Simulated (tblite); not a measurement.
# Geometry relaxation, with input and output: C4H12FPSi2 (part 1 of 3)

System: C4H12FPSi2.
Method: GFN2-xTB geometry optimisation, gas phase (tblite 0.8.0).

It belongs to a series of runs on one base structure; here: constitutional isomer.

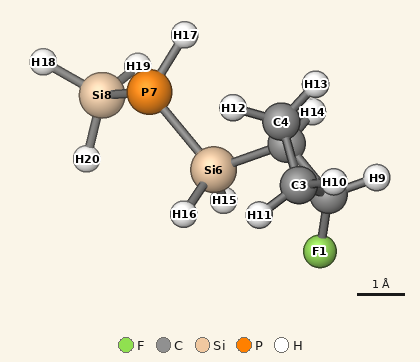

*The structure as given in the input (ball-and-stick view, seen at a tilt; atoms are numbered from 1 in the order of the input).*

The input:
```
{"job": {"kind": "relax", "xc": "GFN2-xTB", "basis": "xTB"}, "charge": 0, "multiplicity": 1}
F     -1.904700     0.359900    -2.259600
C     -2.136500    -0.506200    -1.233900
C     -2.757400     0.093000     0.012300
C     -1.838500    -0.767900     0.820100
C     -0.932800    -0.847000    -0.374300
Si     0.452100     0.384300    -0.412000
P      1.935800    -0.013600     1.165600
Si     4.015900     0.216600     0.487900
H     -2.651800    -1.445800    -1.508500
H     -3.808800    -0.244000     0.159800
H     -2.601300     1.171500     0.155600
H     -1.329000    -0.253600     1.662500
H     -2.251400    -1.768300     1.114800
H     -0.558600    -1.873100    -0.600500
H      1.159200     0.402300    -1.708100
H     -0.107100     1.719800    -0.189900
H      1.721800    -1.372100     1.648100
H      4.853700     0.544000     1.649300
H      4.555200    -0.998100    -0.121200
H      4.178900     1.325000    -0.471000
```

The first line tells a small driver script what to run in tblite; the rest is the geometry in Å.

Run on 1 CPU thread, shared host.

Launched with:
```bash
OMP_NUM_THREADS=1 python <driver script> task.json out
```

Output:
```
step      E/eV     max force
  0    -690.09282    2.502
  1    -690.34321    1.065
  2    -690.45551    0.766
  3    -690.57254    1.160
  4    -690.63096    0.903
  5    -690.66898    0.355
  6    -690.68823    0.451
  7    -690.70897    0.509
  8    -690.72241    0.398
  9    -690.73464    0.223
 10    -690.74193    0.213
 11    -690.74899    0.264
 12    -690.75611    0.256
 13    -690.76151    0.153
 14    -690.76575    0.136
 15    -690.76959    0.217
 16    -690.77324    0.225
 17    -690.77686    0.157
 18    -690.78022    0.103
 19    -690.78330    0.130
 20    -690.78627    0.136
 21    -690.78920    0.133
 22    -690.79211    0.108
 23    -690.79479    0.105
 24    -690.79679    0.102
 25    -690.79806    0.075
 26    -690.79889    0.054
 27    -690.79963    0.061
 28    -690.80053    0.089
 29    -690.80157    0.099
 30    -690.80251    0.070
 31    -690.80319    0.060
 32    -690.80378    0.056
 33    -690.80450    0.076
 34    -690.80538    0.074
 35    -690.80629    0.076
 36    -690.80708    0.069
 37    -690.80777    0.064
 38    -690.80839    0.075
 39    -690.80891    0.058
 40    -690.80931    0.049
 41    -690.80970    0.068
 42    -690.81013    0.073
 43    -690.81058    0.055
 44    -690.81092    0.041
 45    -690.81114    0.029
 46    -690.81131    0.038
 47    -690.81151    0.041
 48    -690.81175    0.036
 49    -690.81201    0.043
 50    -690.81227    0.035
 51    -690.81250    0.034
 52    -690.81270    0.044
 53    -690.81289    0.043
 54    -690.81307    0.037
 55    -690.81325    0.032
 56    -690.81341    0.028
 57    -690.81355    0.030
 58    -690.81369    0.039
 59    -690.81386    0.042
 60    -690.81407    0.038
 61    -690.81430    0.042
 62    -690.81451    0.035
 63    -690.81468    0.034
 64    -690.81484    0.031
 65    -690.81503    0.036
 66    -690.81529    0.043
 67    -690.81562    0.042
 68    -690.81601    0.041
 69    -690.81646    0.042
 70    -690.81700    0.054
 71    -690.81760    0.058
 72    -690.81816    0.055
 73    -690.81866    0.044
 74    -690.81909    0.040
 75    -690.81950    0.043
 76    -690.81991    0.040
 77    -690.82024    0.037
 78    -690.82045    0.025
 79    -690.82057    0.032
 80    -690.82067    0.030
 81    -690.82083    0.031
 82    -690.82131    0.036
 83    -690.82168    0.038
 84    -690.82202    0.033
 85    -690.82219    0.029
 86    -690.82236    0.028
 87    -690.82257    0.043
 88    -690.82286    0.048
 89    -690.82322    0.049
 90    -690.82361    0.041
 91    -690.82399    0.047
 92    -690.82437    0.046
 93    -690.82474    0.050
 94    -690.82498    0.067
 95    -690.82542    0.053
 96    -690.82575    0.040
 97    -690.82616    0.043
 98    -690.82652    0.053
 99    -690.82719    0.055
100    -690.82812    0.060
101    -690.82918    0.059
102    -690.82978    0.043
103    -690.83016    0.046
104    -690.83050    0.044
105    -690.83082    0.059
106    -690.83122    0.076
107    -690.83177    0.036
108    -690.83211    0.036
109    -690.83236    0.024
110    -690.83250    0.022
111    -690.83259    0.025
112    -690.83272    0.028
113    -690.83290    0.039
114    -690.83317    0.048
115    -690.83347    0.045
116    -690.83369    0.030
117    -690.83380    0.026
118    -690.83387    0.022
119    -690.83393    0.021
120    -690.83400    0.019
121    -690.83410    0.024
122    -690.83422    0.026
123    -690.83432    0.018
124    -690.83439    0.016
125    -690.83443    0.014
126    -690.83446    0.014
127    -690.83450    0.016
128    -690.83456    0.021
129    -690.83464    0.024
130    -690.83472    0.021
131    -690.83478    0.025
132    -690.83482    0.020
133    -690.83488    0.016
134    -690.83494    0.018
135    -690.83502    0.034
136    -690.83511    0.049
137    -690.83523    0.050
138    -690.83538    0.037
139    -690.83551    0.022
140    -690.83563    0.022
141    -690.83575    0.028
142    -690.83590    0.034
143    -690.83610    0.038
144    -690.83632    0.045
145    -690.83630    0.046
146    -690.83670    0.033
147    -690.83686    0.033
148    -690.83727    0.032
149    -690.83743    0.033
150    -690.83765    0.029
151    -690.83776    0.025
152    -690.83788    0.023
153    -690.83800    0.020
154    -690.83813    0.020
155    -690.83820    0.018
156    -690.83825    0.016
157    -690.83830    0.018
158    -690.83834    0.019
159    -690.83837    0.014
160    -690.83841    0.013
161    -690.83845    0.017
162    -690.83850    0.026
163    -690.83857    0.031
164    -690.83866    0.029
165    -690.83875    0.022
166    -690.83885    0.023
167    -690.83896    0.026
168    -690.83910    0.041
169    -690.83928    0.041
170    -690.83951    0.036
171    -690.83972    0.028
172    -690.83988    0.026
173    -690.84007    0.025
174    -690.84026    0.028
175    -690.84040    0.018
176    -690.84047    0.017
177    -690.84051    0.015
178    -690.84054    0.014
179    -690.84058    0.014
180    -690.84063    0.011
181    -690.84066    0.009
```

Trajectory as extended XYZ (Å, eV, eV/Å), 24 of the 182 frames kept, from step=0 to step=181:
```
20
Properties=species:S:1:pos:R:3:forces:R:3 step=0 energy=-690.09282
F    -1.9047    0.3599   -2.2596   -0.2510  -0.2500  -0.4960
C    -2.1365   -0.5062   -1.2339    0.3230   0.1220   0.4240
C    -2.7574    0.0930    0.0123   -2.2410  -0.2240   0.2800
C    -1.8385   -0.7679    0.8201    1.1060  -0.2700   1.9450
C    -0.9328   -0.8470   -0.3743    0.6200  -2.1650  -1.0890
Si    0.4521    0.3843   -0.4120    0.7630   0.5350  -0.7300
P     1.9358   -0.0136    1.1656   -0.5140  -0.5210   1.4850
Si    4.0159    0.2166    0.4879    0.5510  -0.0970  -0.2700
H    -2.6518   -1.4458   -1.5085    0.0380   0.7100  -0.6780
H    -3.8088   -0.2440    0.1598    0.3010   0.9600  -0.1650
H    -2.6013    1.1715    0.1556   -0.2260  -0.5300  -0.2320
H    -1.3290   -0.2536    1.6625   -0.6000  -0.5840   0.0050
H    -2.2514   -1.7683    1.1148    0.2640   1.0120  -0.0520
H    -0.5586   -1.8731   -0.6005    0.0760   0.4770   0.1610
H     1.1592    0.4023   -1.7081   -0.2290  -0.0510   0.0340
H    -0.1071    1.7198   -0.1899    0.0850   0.0650   0.1310
H     1.7218   -1.3721    1.6481    0.3680   1.1030  -0.8490
H     4.8537    0.5440    1.6493   -0.1810  -0.0560   0.0310
H     4.5552   -0.9981   -0.1212    0.0160  -0.0760  -0.0570
H     4.1789    1.3250   -0.4710   -0.2700  -0.1600   0.1240
20
Properties=species:S:1:pos:R:3:forces:R:3 step=8 energy=-690.72241
F    -1.9324    0.3429   -2.2721    0.1030   0.0670   0.0610
C    -2.1228   -0.5247   -1.2225   -0.0540   0.0870   0.1100
C    -2.7894    0.0510    0.0283    0.0260  -0.0310   0.1430
C    -1.7933   -0.7697    0.8679    0.0220  -0.0490  -0.0590
C    -0.8949   -0.9038   -0.3830   -0.0830  -0.0130  -0.0330
Si    0.5183    0.3865   -0.4259   -0.0630  -0.0060  -0.1570
P     1.9153    0.0918    1.3076   -0.1460  -0.2750   0.0520
Si    3.9974    0.1865    0.5030    0.1320   0.0460  -0.0150
H    -2.6721   -1.3793   -1.6404    0.1420   0.0370   0.0370
H    -3.8501   -0.1543    0.1622    0.0220  -0.0940  -0.0190
H    -2.6379    1.1248    0.1258    0.1190  -0.0650  -0.0910
H    -1.3507   -0.2872    1.7412   -0.0510   0.0220  -0.1220
H    -2.2195   -1.7275    1.1738    0.0450   0.0660  -0.0020
H    -0.5191   -1.9072   -0.5967    0.0050   0.0110   0.0990
H     1.1540    0.3886   -1.7558   -0.0510  -0.0700   0.1210
H    -0.0694    1.7063   -0.1702    0.0490   0.0200  -0.0090
H     1.7886   -1.2909    1.4798    0.1070   0.3340  -0.1890
H     4.8277    0.5238    1.6634   -0.0290  -0.0730  -0.0020
H     4.5422   -1.0218   -0.1339   -0.1690   0.0360   0.0670
H     4.1029    1.2908   -0.4555   -0.1240  -0.0500   0.0080
20
Properties=species:S:1:pos:R:3:forces:R:3 step=16 energy=-690.77324
F    -1.8892    0.3891   -2.2260    0.0530  -0.0110   0.0100
C    -2.1042   -0.5185   -1.2140   -0.0380  -0.0150   0.0200
C    -2.7866    0.0344    0.0337    0.0810   0.0000   0.0670
C    -1.7873   -0.7720    0.8759    0.0260  -0.0170  -0.0040
C    -0.8896   -0.9108   -0.3695   -0.0150   0.0390   0.0050
Si    0.5044    0.3911   -0.4367    0.0460   0.0160  -0.0530
P     1.8853    0.1126    1.3016   -0.0280  -0.1890   0.1180
Si    3.9722    0.2078    0.5207    0.0520   0.0190  -0.0380
H    -2.6311   -1.3651   -1.6620    0.0170  -0.0180  -0.0910
H    -3.8470   -0.1776    0.1678    0.0840   0.0240  -0.0470
H    -2.6022    1.1031    0.1078   -0.0970   0.0240   0.0360
H    -1.3477   -0.2622    1.7312   -0.0230  -0.0240   0.0210
H    -2.2020   -1.7285    1.1922    0.0240   0.0220   0.0610
H    -0.5159   -1.9182   -0.5645    0.0210   0.0380   0.0150
H     1.1481    0.3399   -1.7533   -0.0200  -0.0210  -0.0140
H    -0.0447    1.7268   -0.1822   -0.0160   0.0030  -0.0660
H     1.8362   -1.2667    1.3662   -0.0350   0.0570  -0.0130
H     4.8226    0.4879    1.6838   -0.0650   0.0050  -0.0800
H     4.4451   -1.0318   -0.1083   -0.0890   0.0340   0.0250
H     4.0283    1.2853   -0.4671    0.0220   0.0130   0.0290
20
Properties=species:S:1:pos:R:3:forces:R:3 step=24 energy=-690.79679
F    -1.8240    0.4167   -2.1947    0.0050   0.0590  -0.0140
C    -2.0748   -0.5083   -1.2058    0.0350  -0.0030  -0.0090
C    -2.7715    0.0300    0.0428    0.0070  -0.0310  -0.0140
C    -1.7688   -0.7656    0.8922   -0.0300   0.0200   0.0260
C    -0.8732   -0.9047   -0.3519    0.0150  -0.0130   0.0590
Si    0.5157    0.3937   -0.4418    0.0400   0.0100  -0.0390
P     1.8492    0.0691    1.3259   -0.0430  -0.0830   0.0390
Si    3.9214    0.2308    0.5167    0.0350  -0.0270   0.0020
H    -2.5839   -1.3413   -1.6997   -0.0370   0.0030   0.0290
H    -3.8268   -0.2067    0.1557   -0.0040  -0.0090   0.0070
H    -2.6262    1.1054    0.1283   -0.0200  -0.0470   0.0000
H    -1.3377   -0.2499    1.7475    0.0340   0.0500   0.0020
H    -2.1741   -1.7184    1.2318   -0.0060   0.0000  -0.0360
H    -0.4886   -1.9074   -0.5388   -0.0040  -0.0420  -0.0130
H     1.1399    0.2937   -1.7658    0.0270  -0.0040   0.0090
H    -0.0349    1.7381   -0.2505    0.0280   0.0020  -0.0060
H     1.8220   -1.3152    1.3045   -0.0290   0.0980  -0.0050
H     4.7973    0.4884    1.6621   -0.0360   0.0260  -0.0280
H     4.3273   -1.0355   -0.0966    0.0130   0.0230  -0.0530
H     4.0064    1.3136   -0.4650   -0.0320  -0.0330   0.0430
20
Properties=species:S:1:pos:R:3:forces:R:3 step=31 energy=-690.80319
F    -1.8000    0.4372   -2.1749   -0.0170   0.0100  -0.0220
C    -2.0596   -0.5021   -1.2008    0.0020  -0.0040  -0.0110
C    -2.7667    0.0220    0.0458   -0.0250   0.0240  -0.0140
C    -1.7589   -0.7597    0.8991   -0.0220   0.0220   0.0030
C    -0.8624   -0.9047   -0.3440   -0.0010  -0.0100   0.0130
Si    0.5302    0.3899   -0.4477    0.0060   0.0030  -0.0160
P     1.8308    0.0550    1.3418   -0.0150  -0.0070  -0.0170
Si    3.8976    0.2202    0.5204    0.0170   0.0140  -0.0100
H    -2.5756   -1.3267   -1.7002    0.0080  -0.0110  -0.0410
H    -3.8188   -0.2307    0.1507   -0.0180  -0.0240   0.0190
H    -2.6430    1.0976    0.1343    0.0030   0.0340   0.0100
H    -1.3286   -0.2275    1.7456    0.0070  -0.0240   0.0120
H    -2.1651   -1.7123    1.2378    0.0440   0.0130   0.0360
H    -0.4864   -1.9119   -0.5277    0.0050  -0.0130  -0.0160
H     1.1601    0.2751   -1.7686    0.0240  -0.0140   0.0280
H    -0.0114    1.7404   -0.2778    0.0210   0.0010   0.0010
H     1.7943   -1.3234    1.2863   -0.0150  -0.0090   0.0300
H     4.7779    0.5042    1.6518    0.0060  -0.0290   0.0260
H     4.3025   -1.0276   -0.1282    0.0210   0.0010  -0.0080
H     3.9778    1.3119   -0.4467   -0.0500   0.0240  -0.0230
20
Properties=species:S:1:pos:R:3:forces:R:3 step=39 energy=-690.80891
F    -1.7903    0.4583   -2.1647   -0.0180   0.0100   0.0210
C    -2.0545   -0.4938   -1.2024    0.0080  -0.0120   0.0110
C    -2.7684    0.0157    0.0485   -0.0200   0.0100  -0.0010
C    -1.7473   -0.7473    0.9047   -0.0030   0.0010  -0.0090
C    -0.8597   -0.9012   -0.3444    0.0250   0.0030   0.0060
Si    0.5430    0.3805   -0.4559    0.0370   0.0130  -0.0010
P     1.8176    0.0376    1.3473   -0.0130   0.0280   0.0190
Si    3.8797    0.2173    0.5173   -0.0280   0.0040  -0.0020
H    -2.5595   -1.3121   -1.7228   -0.0220  -0.0150   0.0000
H    -3.8144   -0.2607    0.1565   -0.0150  -0.0150   0.0050
H    -2.6687    1.0940    0.1392    0.0070   0.0200   0.0000
H    -1.3129   -0.2063    1.7451    0.0010   0.0160  -0.0450
H    -2.1358   -1.6988    1.2660    0.0020   0.0020  -0.0080
H    -0.4908   -1.9123   -0.5242   -0.0020   0.0040  -0.0220
H     1.2070    0.2420   -1.7579   -0.0150  -0.0160   0.0130
H     0.0303    1.7441   -0.3039   -0.0020  -0.0130  -0.0100
H     1.7558   -1.3379    1.2976    0.0340  -0.0420   0.0210
H     4.7585    0.4917    1.6530    0.0120  -0.0170  -0.0100
H     4.3008   -1.0075   -0.1641    0.0120  -0.0050   0.0070
H     3.9042    1.3234   -0.4379    0.0000   0.0240   0.0050
```

The GFN2-xTB geometry optimisation behind this (20 atoms in its input) took 2.9 s of wall time on one thread of Arm Neoverse N1, with a peak memory of 0.18 GiB. The machine was shared with other jobs, which can slow a run.
